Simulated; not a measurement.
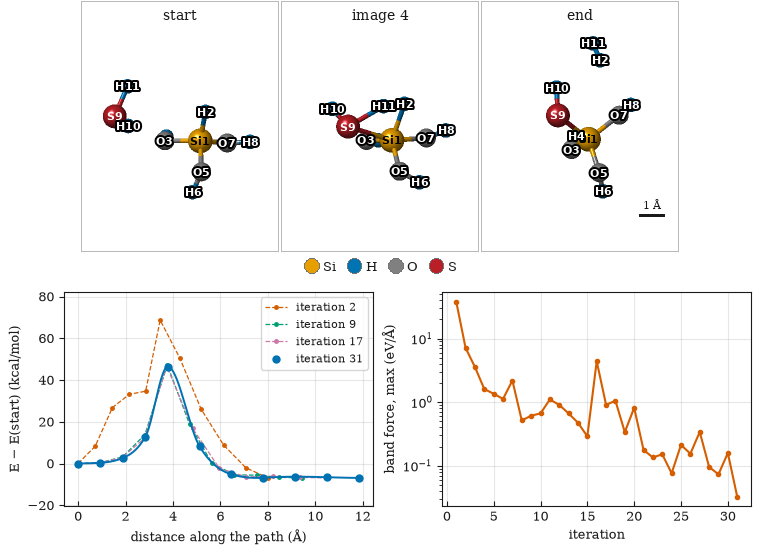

A nudged-elastic-band calculation for SiH₆SO₃. Images are numbered from 0 (start) to 10 (end). The plot follows the band through its iterations. A ball-and-stick model, seen from a free direction.

All numbers below come from RKS B3LYP-D4/def2-SVP. Settings: 9 movable images; climbing image; force threshold 0.05 eV/Å; iteration limit 60; starting path through a guess of the saddle point.

**How did the profile develop, and is the result final?**

The run is converged, with reservations. The band converged in 31 iterations. The largest component of the band force went from 38 to 0.033 eV/Å. The climbing image converged on the top of the path. Its vibrational analysis gives one imaginary mode (1067i cm⁻¹), as a transition state must have. The first iteration put the highest image at 248.7 kcal/mol. The energy climbs by 46.4 kcal/mol to image 4 and then falls by 53.3 kcal/mol, so the end point sits at −6.9 kcal/mol.

The run took 11 min on 4 threads of Arm Neoverse N1 (shared host), peak memory 0.26 GiB.
